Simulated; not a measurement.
# Se on Ir(111): the work function

The potential energy of an electron, averaged over planes parallel to the surface, for a clean slab of Ir(111) and one with Se on its upper face (PBE). Zero is each slab's Fermi level.

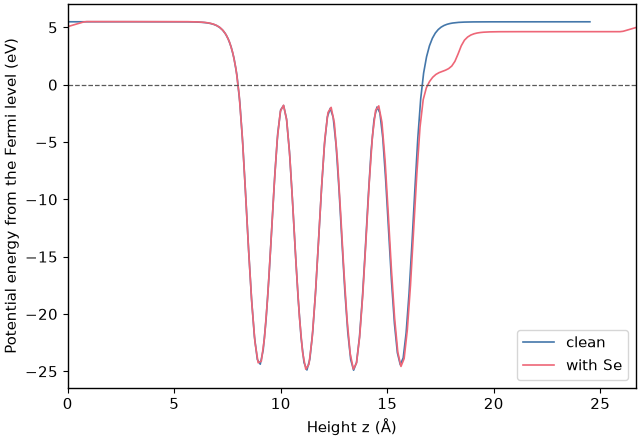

There is one Se atom to 25.5 Å² of surface. Se lowers the work function of the covered face from 5.49 to 4.63 eV; the bare lower face of the same slab stays at 5.51 eV. A drop means that the layer carries a dipole with its positive end outwards, of 0.12 e Å for each adsorbate. The slopes at the cell's edges are the counter-step of the dipole correction.

Values given without a source come from calculations.

What the underlying runs cost (PBE, cutoff 420 eV), all on 4 threads of Intel Xeon Platinum 8375C at 2.90GHz (Ice Lake), shared host:

| run | formula | atoms | k-mesh | wall time |
| --- | --- | --- | --- | --- |
| relaxation of atoms | Ir | 4 | 12×12×1 | 11 s |
| relaxation of atoms and DOS | Ir16Se | 17 | 6×6×1 | 1.7 min |
